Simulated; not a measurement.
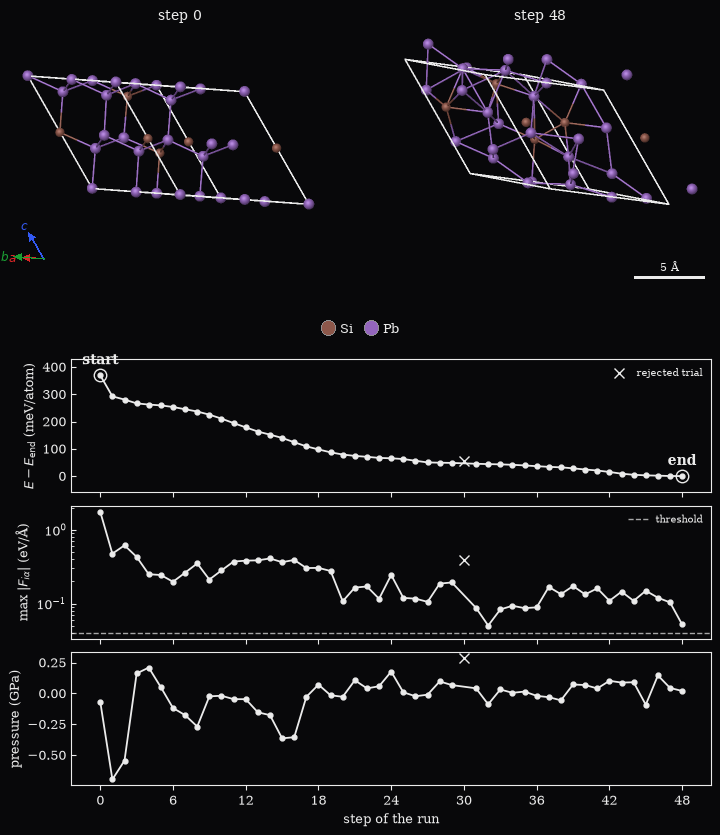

First and last geometry of a relaxation of a crystal of Si₃Pb₁₃ (a generated structure, set up in P1) (coarse preliminary run), with the history of the run. Style: ball-and-stick. Shown: the cell of the calculation, reduced to other axes, from a free direction. Lengths and directions refer to the drawn axes.

Case: elements placed on the diamond lattice at random.

Level of theory: DFT PBEsol, scalar-relativistic, plane waves, PAW.

Input file:
```yaml
crystal:
  lattice:
    - [-6.69795594, 6.69795594, 0.0]
    - [-6.69795594, 0.0, 6.69795594]
    - [0.0, 6.69795594, 6.69795594]
  atoms:
    - { symbol: Si, position: [0.0008189749, 0.499310789, 0.4987840164] }
    - { symbol: Si, position: [0.3712154142, 0.3754831964, 0.3750191951] }
    - { symbol: Si, position: [0.3742478142, 0.8753002309, 0.8783129083] }
    - { symbol: Pb, position: [0.000381094, 0.9996835356, 0.0021547182] }
    - { symbol: Pb, position: [0.5048182483, 0.9942560904, 0.0014198439] }
    - { symbol: Pb, position: [4.8405e-05, 0.5004540811, 0.9966634184] }
    - { symbol: Pb, position: [0.9974397333, 0.0010095179, 0.5004976888] }
    - { symbol: Pb, position: [0.5009375823, 0.502608691, 0.000978741] }
    - { symbol: Pb, position: [0.5052464461, 0.9978318988, 0.494071212] }
    - { symbol: Pb, position: [0.5024904231, 0.4958860511, 0.5012116172] }
    - { symbol: Pb, position: [0.8743467461, 0.8778196055, 0.3746318061] }
    - { symbol: Pb, position: [0.3781983752, 0.8731371551, 0.3734776969] }
    - { symbol: Pb, position: [0.8760428414, 0.3717910336, 0.3770722456] }
    - { symbol: Pb, position: [0.8770182731, 0.8715621009, 0.8730953159] }
    - { symbol: Pb, position: [0.8760489855, 0.3736970071, 0.8769992994] }
    - { symbol: Pb, position: [0.3790733341, 0.3742999702, 0.8719446643] }
  symmetry: { detect: false }
basis:
  ecutwfc: 420
kpoints:
  mp_grid: { grid: [2, 2, 2], shift: [0.5, 0.5, 0.5] }
hamiltonian:
  xc: pbesol
scf:
  occupations: { method: gaussian, width: 0.1 }
  lower_state_search: "off"
output:
  forces: true
  stress: true
  eigenvalues: true
relax:
  adjacent_minimum: "off"
  f_tol: 0.04
  max_steps: 50
  cell: { stress_tol: 0.3 }
```

Command:
```bash
dft run input.yaml --threads 4 --pin off --max-ram 9216MiB --backend cpu --events-out ev --progress --plain --runs-dir out
```

### What do the curves and the structures tell?

The run was cut off at its time limit before the relaxation converged, so the last structure is only a point on the way. Over 47 accepted moves (48 points after the start) the energy falls by 369 meV per atom. Largest force component: 1.8 eV/Å at the start, 0.052 eV/Å at the end. The pressure goes from −0.07 to 0.02 GPa. The line search rejected the trial step at point 30 of the run, counted from 0. The largest move relative to the cell is that of Pb4, 2.09 Å along [−1 −1 1]. By element the largest moves are Pb 2.09 Å, Si 1.74 Å. The volume changes by −25.8 %, with a 9.472 → 8.281 Å (−12.6 %), b 9.472 → 8.765 Å (−7.5 %), c 9.472 → 9.601 Å (+1.4 %), α 60.0° → 56.8°, β 60.0° → 54.6°, γ 60.0° → 56.4°. Among the contacts that change: Si1–Pb16 5.565 → 3.037 Å, Si3–Pb7 5.542 → 3.016 Å, Si1–Pb12 5.562 → 3.037 Å, Si3–Pb6 5.534 → 3.022 Å. New near contacts form, among them: Pb10–Pb11 (5.58 → 3.40 Å), Pb10–Pb15 (5.56 → 3.40 Å), Pb4–Pb13 (5.53 → 3.22 Å), Pb6–Pb11 (5.59 → 3.49 Å). Near contacts open, among them: Pb4–Pb14 (2.94 → 4.30 Å), Pb6–Pb13 (2.94 → 3.91 Å), Pb7–Pb13 (2.87 → 3.93 Å), Si1–Pb13 (2.89 → 4.07 Å). Bond angles that change, for instance: Si3–Pb5–Pb12 109.3° → 55.9°, Si3–Pb5–Pb16 108.3° → 56.0°, Si2–Pb10–Pb16 109.9° → 58.4°. The space group stays P1 (No. 1).

| step | E − E(0), meV/atom | largest force component, eV/Å | pressure, GPa | volume, Å³/atom | note |
| --- | --- | --- | --- | --- | --- |
| 0 | 0.00 | 1.7564 | -0.07 | 37.561 |  |
| 1 | -76.99 | 0.4750 | -0.70 | 37.487 |  |
| 2 | -88.95 | 0.6166 | -0.54 | 36.826 |  |
| 3 | -102.77 | 0.4300 | 0.16 | 36.116 |  |
| 4 | -107.16 | 0.2497 | 0.21 | 35.726 |  |
| 5 | -110.19 | 0.2438 | 0.05 | 35.660 |  |
| 6 | -116.04 | 0.1974 | -0.12 | 35.435 |  |
| 7 | -124.33 | 0.2621 | -0.18 | 35.027 |  |
| 8 | -132.64 | 0.3504 | -0.27 | 34.580 |  |
| 9 | -144.22 | 0.2114 | -0.02 | 33.770 |  |
| 10 | -158.74 | 0.2815 | -0.02 | 33.171 |  |
| 12 | -190.73 | 0.3818 | -0.05 | 32.125 |  |
| 14 | -217.45 | 0.4090 | -0.18 | 31.382 |  |
| 16 | -245.30 | 0.3907 | -0.36 | 30.898 |  |
| 18 | -271.55 | 0.3047 | 0.07 | 30.173 |  |
| 20 | -290.26 | 0.1071 | -0.03 | 29.780 |  |
| 22 | -298.60 | 0.1702 | 0.04 | 29.581 |  |
| 24 | -304.01 | 0.2441 | 0.18 | 29.456 |  |
| 26 | -313.07 | 0.1164 | -0.02 | 29.437 |  |
| 28 | -320.24 | 0.1863 | 0.10 | 29.021 |  |
| 30 | -315.65 | 0.3844 | 0.28 | 29.000 | rejected |
| 32 | -325.33 | 0.0502 | -0.09 | 28.972 |  |
| 34 | -327.89 | 0.0931 | 0.00 | 28.786 |  |
| 36 | -332.95 | 0.0887 | -0.02 | 28.587 |  |
| 38 | -337.17 | 0.1338 | -0.06 | 28.384 |  |
| 40 | -345.22 | 0.1329 | 0.07 | 28.123 |  |
| 42 | -354.17 | 0.1087 | 0.10 | 27.854 |  |
| 44 | -364.50 | 0.1087 | 0.09 | 27.705 |  |
| 46 | -367.72 | 0.1198 | 0.15 | 27.818 |  |
| 48 | -369.28 | 0.0519 | 0.02 | 27.864 |  |

Cost: the PBEsol cell relaxation behind this (16 atoms in its input) was stopped at its time limit after 12 min of wall time on 4 threads of Intel Xeon Platinum 8259CL (Skylake/Cascade Lake), with a peak memory of 1.7 GiB. The host was shared, so the time is rough. The program was a development build.
